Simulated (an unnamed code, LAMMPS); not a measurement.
# Glassy 82SiO2-11Al2O3-4ZnO-4MgO (mol %) (88 atoms): a short ab initio trajectory, part 2 of 3

How do the atoms of glassy 82SiO2-11Al2O3-4ZnO-4MgO (mol %) (88 atoms) move, and what local order do they keep?

unnamed code; Kohn-Sham DFT, PBE, PAW (set soft_2), plane waves.

The cell: 23 Si, 6 Al, 1 Zn, 1 Mg and 57 O. The quench rate of 6 K/ps far exceeds what a furnace or splat quench reaches. The starting topology of bonds comes from the classical model. The Brillouin zone is sampled at Γ only, in a cell whose shortest periodic width is 11 Å.

So far. Step 3 (Single point at the start): Neighbours are counted within 2.16 Å (O-Si), 2.33 Å (O-Al), 2.58 Å (O-Mg), 2.50 Å (O-Zn).

**4. Dynamics at 600 K**

A Langevin thermostat couples each atom to a heat bath, at the price of damped dynamics. The time step is 1.0 fs.

Input file input.yaml:

```yaml
crystal:
  lattice:
    - [10.52212, 0.0, 0.0]
    - [0.0, 10.52212, 0.0]
    - [0.0, 0.0, 10.52212]
  atoms:
    [... the 88 atom lines of step 3 ...]
kpoints:
  mp_grid: { grid: [1, 1, 1] }
hamiltonian:
  xc: pbe
scf:
  occupations: { method: gaussian, width: 0.025 }
output:
  forces: true
md:
  timestep: 1.0
  n_steps: 330
  ensemble: nvt_langevin
  temperature: 600
  initial_velocities: maxwell_boltzmann
  seed: 1046
```

Started as:

```bash
> dft run input.yaml --threads 4 --pin off --max-ram 8192MiB --backend cpu --events-out ev --progress --plain --runs-dir out
```

Numbers of over 12 decimals in the logs are rounded to 6 here.

The program printed:

```text
Warning: md: disabling space-group detection — thermal motion breaks the input geometry's symmetry, so no spatial operation reduces the k-mesh or symmetrises the density; time reversal is kept, so that k and −k are solved as one point where they differ and the mesh holds both, and exact exchange and, on two spinor components, a DFT+U term hold to it where the run has them: [...]
[...]
Crystal: 88 atoms, lattice volume = 1164.957 Å³
Basis set: ecut = 420 eV, 22887 PW (Γ), exchange–correlation on 144×144×144 points (8 copies of the dense FFT grid, shifted against one another)
Bands: 325, of which v1, the nominal top of the filled ones, is band 237 counted from 1 (236 counted from 0)
Symmetry: 1 space group operations
k-points: 1
[...]
SCF iter   1: F=—  HF=-55522.561093 eV  |F-HF|=—  |Δ(HF+E_count)|=         —  Δρ=2.15e-3  dr2=7.23e-2  ethr=1.77e-3  ⟨swp⟩=6.0  Hψ=1552  notcnv=0  defer=47
[...]
SCF iter   9: F=-55522.565120 eV  HF=-55522.565120 eV  |F-HF|=2.97e-9  |Δ(HF+E_count)|=   1.10e-7  Δρ=2.05e-6  dr2=4.49e-8  ethr=1.86e-11  ⟨swp⟩=3.0  Hψ=1236  notcnv=0
SCF 1 converged in 9 iterations: F = -55522.565120 eV  dr2 = 4.49e-8
[...]
md step     0: t =     0.00 fs  T =   593.2 K  F+E_penalty+E_count = -55522.56511981 eV  E_kin = 6.747372 eV  (9 SCF iters)
[... from here on, the SCF cycles and remarks between the steps are left out ...]
md step     1: t =     1.00 fs  T =   590.5 K  F+E_penalty+E_count = -55522.51188480 eV  E_kin = 6.717194 eV  (8 SCF iters)
md step     2: t =     2.00 fs  T =   577.1 K  F+E_penalty+E_count = -55522.46876742 eV  E_kin = 6.564830 eV  (8 SCF iters)
md step     3: t =     3.00 fs  T =   570.8 K  F+E_penalty+E_count = -55522.45544978 eV  E_kin = 6.492409 eV  (9 SCF iters)
md step     4: t =     4.00 fs  T =   565.0 K  F+E_penalty+E_count = -55522.48020241 eV  E_kin = 6.426906 eV  (8 SCF iters)
md step     5: t =     5.00 fs  T =   573.5 K  F+E_penalty+E_count = -55522.53030201 eV  E_kin = 6.523533 eV  (6 SCF iters)
md step     6: t =     6.00 fs  T =   567.7 K  F+E_penalty+E_count = -55522.61180947 eV  E_kin = 6.457364 eV  (7 SCF iters)
md step     7: t =     7.00 fs  T =   589.8 K  F+E_penalty+E_count = -55522.71091732 eV  E_kin = 6.709176 eV  (6 SCF iters)
md step     8: t =     8.00 fs  T =   594.2 K  F+E_penalty+E_count = -55522.80542415 eV  E_kin = 6.759072 eV  (6 SCF iters)
md step     9: t =     9.00 fs  T =   596.1 K  F+E_penalty+E_count = -55522.88265324 eV  E_kin = 6.780155 eV  (6 SCF iters)
md step    10: t =    10.00 fs  T =   606.1 K  F+E_penalty+E_count = -55522.92210389 eV  E_kin = 6.894188 eV  (8 SCF iters)
md step    11: t =    11.00 fs  T =   619.2 K  F+E_penalty+E_count = -55522.91297663 eV  E_kin = 7.043002 eV  (6 SCF iters)
md step    12: t =    12.00 fs  T =   627.5 K  F+E_penalty+E_count = -55522.85690990 eV  E_kin = 7.137708 eV  (6 SCF iters)
md step    13: t =    13.00 fs  T =   630.9 K  F+E_penalty+E_count = -55522.76501320 eV  E_kin = 7.176957 eV  (6 SCF iters)
md step    14: t =    14.00 fs  T =   623.0 K  F+E_penalty+E_count = -55522.65728138 eV  E_kin = 7.086907 eV  (6 SCF iters)
md step    15: t =    15.00 fs  T =   627.5 K  F+E_penalty+E_count = -55522.55652267 eV  E_kin = 7.137854 eV  (6 SCF iters)
md step    16: t =    16.00 fs  T =   600.3 K  F+E_penalty+E_count = -55522.48551297 eV  E_kin = 6.827829 eV  (7 SCF iters)
md step    17: t =    17.00 fs  T =   606.3 K  F+E_penalty+E_count = -55522.46276228 eV  E_kin = 6.896553 eV  (6 SCF iters)
md step    18: t =    18.00 fs  T =   628.0 K  F+E_penalty+E_count = -55522.49393610 eV  E_kin = 7.142906 eV  (7 SCF iters)
md step    19: t =    19.00 fs  T =   620.0 K  F+E_penalty+E_count = -55522.56184135 eV  E_kin = 7.051937 eV  (6 SCF iters)
md step    20: t =    20.00 fs  T =   627.5 K  F+E_penalty+E_count = -55522.62729892 eV  E_kin = 7.137273 eV  (8 SCF iters)
md step    21: t =    21.00 fs  T =   644.9 K  F+E_penalty+E_count = -55522.67694774 eV  E_kin = 7.335300 eV  (6 SCF iters)
md step    22: t =    22.00 fs  T =   645.4 K  F+E_penalty+E_count = -55522.72300477 eV  E_kin = 7.340976 eV  (7 SCF iters)
md step    23: t =    23.00 fs  T =   640.4 K  F+E_penalty+E_count = -55522.75668777 eV  E_kin = 7.285003 eV  (6 SCF iters)
[...]
md step   323: t =   323.00 fs  T =   591.1 K  F+E_penalty+E_count = -55522.16399454 eV  E_kin = 6.724035 eV  (6 SCF iters)
md step   324: t =   324.00 fs  T =   574.9 K  F+E_penalty+E_count = -55521.92010300 eV  E_kin = 6.539593 eV  (6 SCF iters)
md step   325: t =   325.00 fs  T =   576.0 K  F+E_penalty+E_count = -55521.75339897 eV  E_kin = 6.551663 eV  (7 SCF iters)
md step   326: t =   326.00 fs  T =   567.7 K  F+E_penalty+E_count = -55521.66474368 eV  E_kin = 6.457479 eV  (6 SCF iters)
md step   327: t =   327.00 fs  T =   589.2 K  F+E_penalty+E_count = -55521.64702021 eV  E_kin = 6.701600 eV  (7 SCF iters)
md step   328: t =   328.00 fs  T =   594.1 K  F+E_penalty+E_count = -55521.69345482 eV  E_kin = 6.758019 eV  (6 SCF iters)
md step   329: t =   329.00 fs  T =   608.6 K  F+E_penalty+E_count = -55521.78248302 eV  E_kin = 6.922346 eV  (6 SCF iters)
md step   330: t =   330.00 fs  T =   605.8 K  F+E_penalty+E_count = -55521.89693892 eV  E_kin = 6.890491 eV  (8 SCF iters)
SCF converged after 8 iterations
Free energy (F): -55521.896939 eV
[...]
Internal energy: -55521.896939 eV  (E = F + TS)
E sigma→0 (E₀):  -55521.896939 eV
Fermi energy:    5.093149 eV
[...]
--- Forces (eV/Å), atoms counted from 1 ---
  atom   1  Si    -0.08145281    -2.79544747     1.91019676
  atom   2  Si     0.27801227     1.51891855     1.10841513
  atom   3  Si    -0.23530441    -0.08010596     1.18359284
  atom   4  Si    -0.71101442    -1.51393448     1.59786690
  atom   5  Si     1.03984775     3.24395497    -2.33144946
  atom   6  Si     0.26405641    -0.49998970     0.55594245
  atom   7  Si     2.10721034     1.74773712    -0.22536114
  atom   8  Si    -0.85888030     0.60075572    -1.88637760
  atom   9  Si     0.22692143     2.91298628     0.79173262
  atom  10  Si     0.15440466    -0.79545650    -1.49873388
  atom  11  Si     1.61892182    -1.30879183    -0.63827011
  atom  12  Si    -0.79084260     4.37522882     0.15055751
  atom  13  Si    -1.02511776    -0.41379427    -0.60871130
  atom  14  Si    -0.39643220    -0.89433149     0.65606525
[...]
atom  87  O      2.87934983    -0.52505052     1.95913920
  atom  88  O     -1.01349632     0.94471139     0.40179312
  max |Σ_I F_I| component: 9.60e-5 eV/Å
--- MD trajectory: 330 steps, t = 0.0 → 330.0 fs ---
  final state: T = 605.8 K   F+E_penalty+E_count = -55521.89693892 eV   E_kin = 6.890491 eV
```

Elapsed: 35 min, on 4 threads of Intel Xeon Platinum 8375C at 2.90GHz (Ice Lake), shared host; peak memory 1.6 GiB; 2.1 h of CPU time.

The program notes that it switched symmetry off.

Rows from the run:

| time (fs) | T (K) | potential (meV/atom) |
| --- | --- | --- |
| 0.0 | 593 | 0.0 |
| 22.0 | 645 | -1.8 |
| 44.0 | 561 | 21.9 |
| 66.0 | 628 | 10.7 |
| 88.0 | 638 | 13.6 |
| 110.0 | 657 | 11.0 |
| 132.0 | 637 | 13.6 |
| 154.0 | 646 | 6.8 |
| 176.0 | 563 | 11.7 |
| 198.0 | 621 | 5.3 |
| 220.0 | 524 | 13.3 |
| 242.0 | 542 | 11.9 |
| 264.0 | 585 | 0.0 |
| 286.0 | 515 | 6.0 |
| 308.0 | 567 | 4.2 |
| 330.0 | 606 | 7.6 |

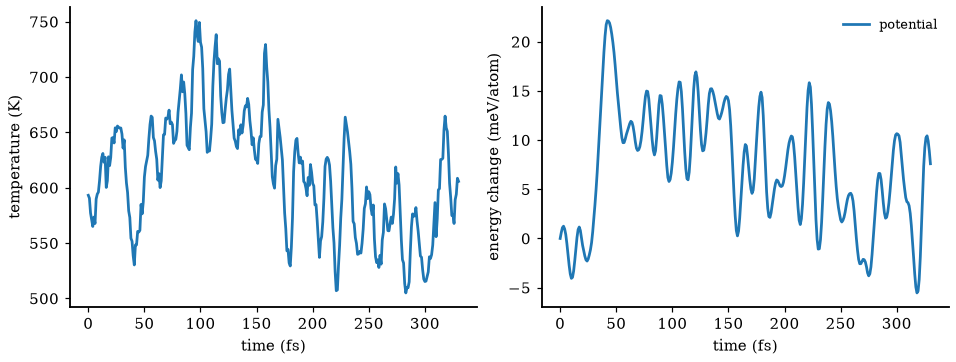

Temperature and energies against time.

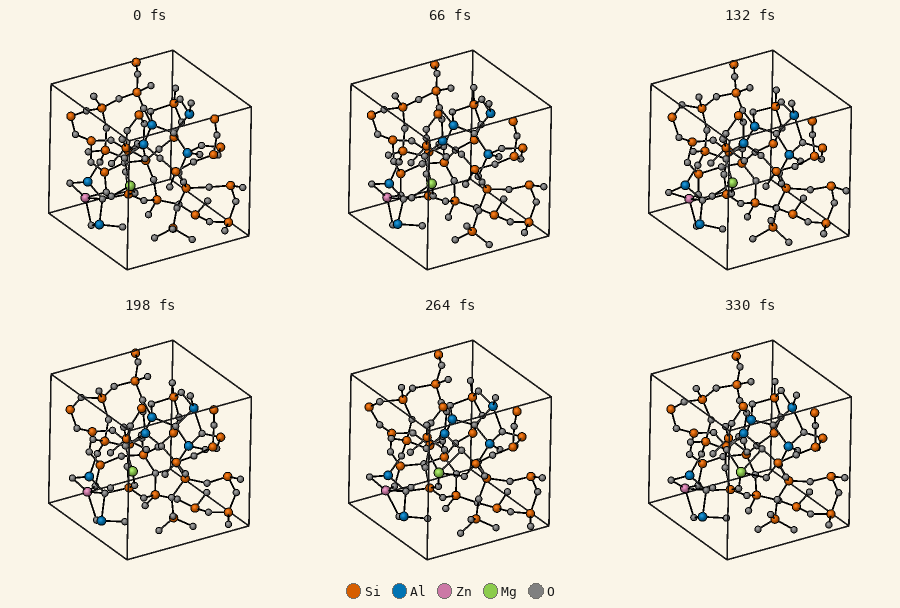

6 frames of the run. Bonds to atoms that aren't drawn are left out.

Mean square displacement from the first frame to the last: Si 0.041 Å², Al 0.056 Å², Zn 0.033 Å², Mg 0.79 Å², O 0.097 Å².

Mean square displacement against time lag:

| time lag (fs) | Al (Å²) | Mg (Å²) | O (Å²) | Si (Å²) | Zn (Å²) |
| --- | --- | --- | --- | --- | --- |
| 1.0 | 5.5e-5 | 5.5e-5 | 9.3e-5 | 5.6e-5 | 2.2e-5 |
| 14.0 | 0.00908 | 0.00971 | 0.0144 | 0.00829 | 0.00421 |
| 28.0 | 0.0257 | 0.0327 | 0.0372 | 0.0178 | 0.0158 |
| 48.0 | 0.0466 | 0.0725 | 0.0673 | 0.0258 | 0.0412 |
| 62.0 | 0.0591 | 0.0999 | 0.0808 | 0.0323 | 0.0614 |
| 76.0 | 0.0676 | 0.126 | 0.0915 | 0.0368 | 0.0802 |
| 89.0 | 0.0726 | 0.148 | 0.1000 | 0.0397 | 0.0949 |
| 103.0 | 0.0767 | 0.164 | 0.109 | 0.0447 | 0.109 |
| 117.0 | 0.0787 | 0.173 | 0.116 | 0.0484 | 0.122 |
| 137.0 | 0.0784 | 0.182 | 0.123 | 0.0510 | 0.135 |
| 151.0 | 0.0780 | 0.199 | 0.127 | 0.0522 | 0.137 |
| 165.0 | 0.0743 | 0.231 | 0.129 | 0.0525 | 0.132 |

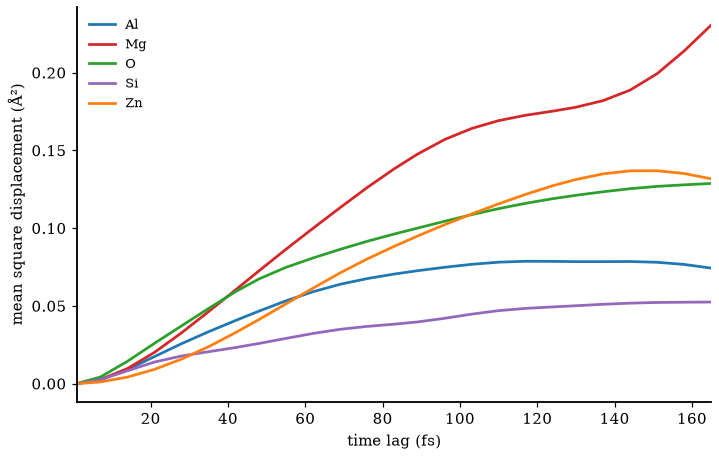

Mean square displacement, plotted against time lag.

Over the second half of 330 fs the temperature averages 581 K with swings of 40 K r.m.s. From first frame to last Mg has the largest mean square displacement, 0.79 Å² at the end; the farthest move is 0.89 Å. The count of bonds goes from 123 in the first frame to 125 in the last, by one set of cutoffs: 2 pairs passed out of them and 4 came within. The run spans 0.33 ps, too short for its means to be equilibrium values.

**5. Local order late in the run**

The g(r) is a mean over the second half; what follows it is taken at the last frame.

Bonds before and after, by the cutoffs listed below:

| pair | bonds before | bonds after | mean before (Å) | mean after (Å) | spread before (Å) | spread after (Å) |
| --- | --- | --- | --- | --- | --- | --- |
| O-Si | 92 | 93 | 1.614 | 1.645 | 0.065 | 0.085 |
| O-Al | 24 | 25 | 1.754 | 1.835 | 0.081 | 0.140 |
| O-Mg | 3 | 4 | 2.058 | 2.132 | 0.098 | 0.221 |
| O-Zn | 4 | 3 | 2.081 | 1.955 | 0.076 | 0.187 |

Density 2.58 g/cm³, 13.24 Å³ an atom.

Mean of 14 frames. Pair distribution functions g(r), in bins of 0.2 Å:

| r (Å) | total | O-O | O-Si | O-Al | O-Mg | O-Zn | Si-Si |
| --- | --- | --- | --- | --- | --- | --- | --- |
| 1.40 | 0.01 | 0.00 | 0.03 | 0.00 | 0.00 | 0.00 | 0.00 |
| 1.60 | 3.71 | 0.00 | 10.53 | 1.64 | 0.00 | 0.00 | 0.00 |
| 1.80 | 1.22 | 0.00 | 1.52 | 7.19 | 1.92 | 2.79 | 0.00 |
| 2.00 | 0.21 | 0.00 | 0.07 | 1.29 | 2.25 | 2.59 | 0.00 |
| 2.20 | 0.07 | 0.01 | 0.02 | 0.28 | 0.85 | 1.81 | 0.00 |
| 2.40 | 0.29 | 0.61 | 0.02 | 0.13 | 1.02 | 0.40 | 0.00 |
| 2.60 | 1.50 | 3.47 | 0.03 | 0.23 | 0.52 | 0.44 | 0.02 |
| 2.80 | 1.25 | 2.48 | 0.07 | 0.29 | 0.97 | 0.30 | 0.85 |
| 3.00 | 0.89 | 1.18 | 0.23 | 0.22 | 0.45 | 0.32 | 2.64 |
| 3.20 | 0.83 | 0.63 | 0.44 | 0.45 | 0.23 | 0.29 | 3.33 |
| 3.40 | 0.73 | 0.54 | 0.94 | 0.86 | 0.25 | 0.59 | 0.18 |
| 3.60 | 0.88 | 0.62 | 1.40 | 0.93 | 0.98 | 0.91 | 0.12 |
| 3.80 | 1.09 | 0.71 | 1.77 | 1.25 | 1.77 | 1.37 | 0.23 |
| 4.00 | 1.22 | 0.78 | 1.76 | 1.72 | 2.00 | 1.56 | 0.65 |
| 4.20 | 1.27 | 0.75 | 1.77 | 2.08 | 1.90 | 1.42 | 1.07 |
| 4.40 | 1.09 | 0.88 | 1.12 | 1.45 | 1.65 | 1.53 | 1.69 |
| 4.60 | 0.94 | 1.04 | 0.71 | 1.05 | 1.33 | 1.21 | 1.29 |
| 4.80 | 0.97 | 1.21 | 0.63 | 0.70 | 0.73 | 0.81 | 1.54 |
| 5.00 | 1.04 | 1.50 | 0.60 | 0.54 | 0.28 | 0.47 | 1.19 |
| 5.20 | 1.06 | 1.43 | 0.77 | 0.67 | 0.53 | 0.60 | 1.11 |

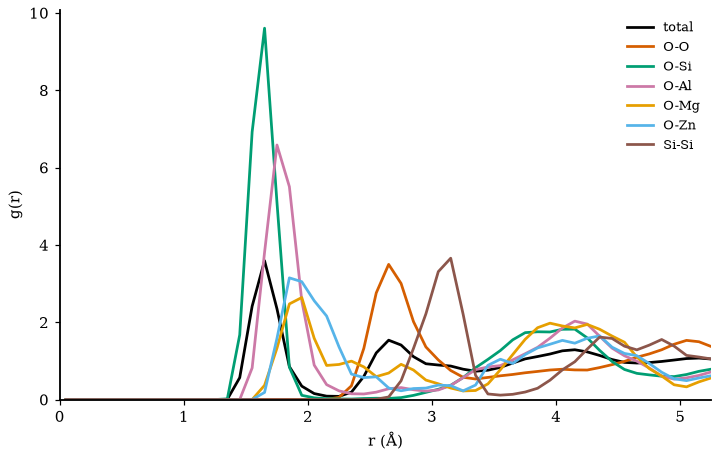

Pair distribution functions, lightly smoothed.

Bonds by pair of elements; cutoffs follow the first minimum of g(r), held within bounds set by covalent radii, and pairs that aren't listed don't count as bonded:

| pair A-B | cutoff (Å) | bonds | mean length (Å) | spread (Å) | shortest (Å) | B about A | A about B |
| --- | --- | --- | --- | --- | --- | --- | --- |
| O-Si | 2.16 | 93 | 1.65 | 0.085 | 1.52 | 1.63 | 4.04 |
| O-Al | 2.38 | 25 | 1.83 | 0.14 | 1.62 | 0.439 | 4.17 |
| O-Mg | 2.42 | 4 | 2.13 | 0.221 | 1.89 | 0.07 | 4 |
| O-Zn | 2.43 | 3 | 1.96 | 0.187 | 1.81 | 0.053 | 3 |

How many atoms have how many bonded neighbours:

| element | mean | 2 | 3 | 4 | 5 |
| --- | --- | --- | --- | --- | --- |
| Al | 4.17 | 0 | 0 | 5 | 1 |
| Mg | 4 | 0 | 0 | 1 | 0 |
| O | 2.19 | 46 | 11 | 0 | 0 |
| Si | 4.04 | 0 | 0 | 22 | 1 |
| Zn | 3 | 0 | 1 | 0 | 0 |

Bond angles (no mean is given where the spread exceeds 20°):

| angle | count | mean (°) | spread (°) |
| --- | --- | --- | --- |
| O-Si-O | 142 | 109 | 9.5 |
| O-Al-O | 40 | 108 | 17.5 |
| Si-O-Si | 38 | 142 | 14.5 |
| Al-O-Si | 23 | - | - |
| Al-O-Al | 6 | 118 | 18.6 |

Oxygen atoms by the number of network formers (Si, P, Ge, B, Al, As, Ga) bound to them:

| network formers bound to O | O atoms | per cent |
| --- | --- | --- |
| 0 | 0 | 0 |
| 1 | 2 | 3.5 |
| 2 | 49 | 86 |
| 3 | 6 | 10.5 |

Network units: each former by its oxygen neighbours and how many of them bridge to another former:

| former | O neighbours | bridging O | atoms |
| --- | --- | --- | --- |
| Si | 4 | 3 | 1 |
| Si | 4 | 4 | 21 |
| Si | 5 | 4 | 1 |
| Al | 4 | 4 | 5 |
| Al | 5 | 5 | 1 |

Bond length by coordination (bonds to H left out):

| element | coordination | atoms | mean bond length (Å) |
| --- | --- | --- | --- |
| Al | 4 | 5 | 1.83 |
| Al | 5 | 1 | 1.87 |
| O | 2 | 46 | 1.65 |
| O | 3 | 11 | 1.86 |
| Si | 4 | 22 | 1.64 |
| Si | 5 | 1 | 1.80 |

Rings of the network by King's shortest-path rule, up to 12 atoms, one path for each pair of neighbours; H, halogens, alkali and alkaline-earth atoms are left out, and the last column divides by all other atoms, bonded or not:

| ring size (atoms) | rings | per network atom |
| --- | --- | --- |
| 4 | 2 | 0.023 |
| 6 | 2 | 0.023 |
| 8 | 9 | 0.103 |
| 10 | 22 | 0.253 |
| 12 | 23 | 0.264 |

By these cutoffs 83 % of Al atoms have 4, all Mg atoms have 4, 81 % of O atoms have 2 and 96 % of Si atoms have 4 bonded neighbours. The O-Si-O angle averages 109° with a spread of 10°. Counting bonds to Si and Al alone, not to Zn, 86 % of the oxygens join two of these atoms and 4 % one; 10 % join three. The commonest Si unit has 4 oxygens, 4 of them shared with other formers (21 of 23 atoms). Rings of 12 atoms are the most common (40 % of those counted); sizes run from 4 to 12, where the search stops.

(Continued in part 3 of 3.)

[Logs are printed without paths, hosts, clocks, repeated set-up lines and the standing remarks that a program may print on its own settings, such as how far it seeks lower states.]

[Hosts, paths, dates, database ids (printed as entryN), source tags and the programs' standing remarks are cut or masked in the printed files.]
